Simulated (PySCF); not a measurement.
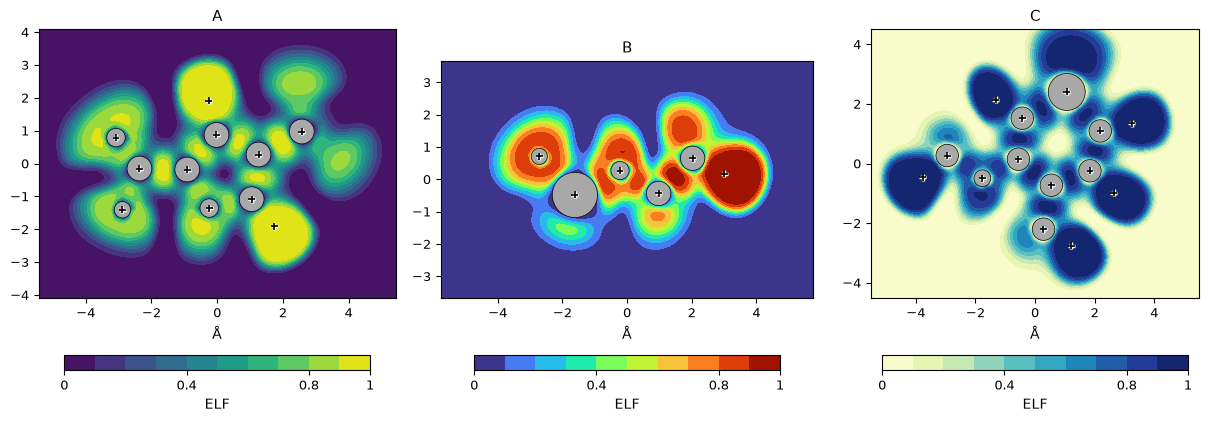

The ELF of 3 systems, each on a plane through atoms (crosses mark nuclei in the plane; grey discs cover the cores).

These are results of PBE0/pcSseg-1, SCF density, gas phase, non-relativistic in PySCF, not measurements.

System 1: C3H8FNOSi, the plane of atoms Si3, O5 and C6. Geometry: GFN2-xTB, MD frame at 250 fs, 300 K.

```xyz
15

C     2.9766    0.3864    0.5237
N     1.9990   -0.3247    0.8894
Si    0.9521   -1.0920   -0.2659
F     1.6214   -0.9207   -1.7434
O    -0.4070   -0.2790   -0.3566
C    -1.3194   -0.2951    0.6890
C    -2.5111    0.4631    0.1254
H     3.4885    0.2568   -0.5520
H     3.6881    0.8940    1.1840
H     0.8573   -2.5988   -0.0463
H    -1.5719   -1.3355    0.9800
H    -0.8665    0.2372    1.5756
H    -3.2112    0.6127    0.9478
H    -2.1061    1.3756   -0.3162
H    -2.9853   -0.1437   -0.6211
```

System 2: C7H9OP (SMILES COc1cpccc1C), the plane of atoms C4, P5 and C6. Geometry: GFN2-xTB.

```yaml
atoms:
  - { symbol: C, position_ang: [2.7138, -0.2496, -0.1409] }
  - { symbol: O, position_ang: [1.3890, -0.7158, -0.1242] }
  - { symbol: C, position_ang: [0.3660, 0.1815, -0.0012] }
  - { symbol: C, position_ang: [0.5631, 1.5444, 0.1086] }
  - { symbol: P, position_ang: [-0.6787, 2.7435, 0.2665] }
  - { symbol: C, position_ang: [-2.0789, 1.7350, 0.2382] }
  - { symbol: C, position_ang: [-2.0572, 0.3589, 0.1184] }
  - { symbol: C, position_ang: [-0.9127, -0.4090, 0.0035] }
  - { symbol: C, position_ang: [-1.0035, -1.8985, -0.1196] }
  - { symbol: H, position_ang: [2.8962, 0.4200, -0.9881] }
  - { symbol: H, position_ang: [2.9734, 0.2644, 0.7907] }
  - { symbol: H, position_ang: [3.3353, -1.1378, -0.2456] }
  - { symbol: H, position_ang: [1.5724, 1.9325, 0.0993] }
  - { symbol: H, position_ang: [-3.0378, 2.2297, 0.3218] }
  - { symbol: H, position_ang: [-3.0069, -0.1625, 0.1143] }
  - { symbol: H, position_ang: [-0.5386, -2.2278, -1.0478] }
  - { symbol: H, position_ang: [-0.4644, -2.3758, 0.6975] }
  - { symbol: H, position_ang: [-2.0392, -2.2270, -0.1032] }
```

System 3: C6H2F4O2 (SMILES O=C(F)c1cc(C(F)(F)F)co1), the plane of atoms C6, C5 and H13. Geometry: GFN2-xTB.

```xyz
14

O     3.1846   -1.4673   -0.6036
C     2.7616   -0.5043   -0.0630
F     3.6026    0.3762    0.5342
C     1.3753   -0.0832    0.0731
C     0.2320   -0.6955   -0.3911
C    -0.8293    0.1356    0.0239
C    -2.2832   -0.0626   -0.2453
F    -2.6746    0.5555   -1.3731
F    -2.6019   -1.3528   -0.3860
F    -3.0470    0.4298    0.7406
C    -0.2541    1.1857    0.7007
O     1.0585    1.0533    0.7307
H     0.1690   -1.6106   -0.9430
H    -0.6942    2.0397    1.1797
```

Which map belongs to which system?

Answer. Panel A is system 3, C6H2F4O2: the plane holds O, C, F and H. C–O (1.18 Å): the ELF peaks at about 0.85 between the atoms: a multiple bond. Panel B is system 1, C3H8FNOSi: the plane holds Si, F, O, C and H. C–O (1.39 Å): the ELF peaks at about 0.85 between the atoms (a shared but strongly polarised pair). Panel C is system 2, C7H9OP: the plane holds C, O, P and H. C–O (1.37 Å): the ELF peaks at about 0.90 between the atoms (a shared but strongly polarised pair).

Time and hardware: 3 timed runs behind this (PBE0/pcSseg-1 NMR shielding; inputs of 14 to 18 atoms) needed 76 s to 2.5 min of wall time each, on one thread (processor not recorded).
